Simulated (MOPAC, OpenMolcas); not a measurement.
C2H3F2 (SMILES [CH2]C(F)F): the dipole moment, rung by rung

C2H3F2 has 7 atoms, charge 0, and is taken as a doublet. As SMILES, `[CH2]C(F)F`. The coordinates come from a PBE0-D4/def2-TZVP relaxation. This is one conformer, not always the lowest.

```
atom    x (Å)    y (Å)    z (Å)
   C  -0.4680   0.7431  -0.0251
   C   0.3488  -0.4831  -0.0095
   F   0.4999  -0.9444   1.2628
   F  -0.2458  -1.4664  -0.7389
   H  -1.0574   0.9780  -0.8997
   H  -0.3760   1.4517   0.7854
   H   1.3597  -0.3469  -0.4209
```

Each level gives the dipole moment (D). The values are calculated.

```json
{"level": "PM7", "kind": "semi-empirical", "program": "MOPAC", "value (D)": "2.25"}
{"level": "UHF/def2-SVPD", "kind": "Hartree–Fock", "program": "OpenMolcas", "value (D)": "2.55"}
{"level": "USVWN5/def2-SVPD", "kind": "LDA", "program": "OpenMolcas", "value (D)": "2.26"}
{"level": "U-revPBE/def2-SVPD", "kind": "GGA", "program": "OpenMolcas", "value (D)": "2.18"}
{"level": "UM06-L/def2-SVPD", "kind": "meta-GGA", "program": "OpenMolcas", "value (D)": "2.20"}
{"level": "UTPSS/def2-SVPD", "kind": "meta-GGA", "program": "OpenMolcas", "value (D)": "2.23"}
{"level": "UB3LYP/def2-SVPD", "kind": "global hybrid", "program": "OpenMolcas", "value (D)": "2.33"}
```

The values span 2.18 to 2.55 D. Magnitudes only.

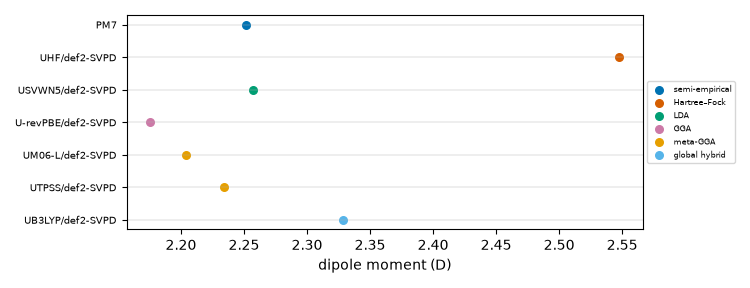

The values of the table, level by level.

Wall times with 7 atoms in the input: OpenMolcas (6 runs), 16 s to 1.7 min each on one thread of Arm Neoverse V2. The hosts were shared with other jobs.
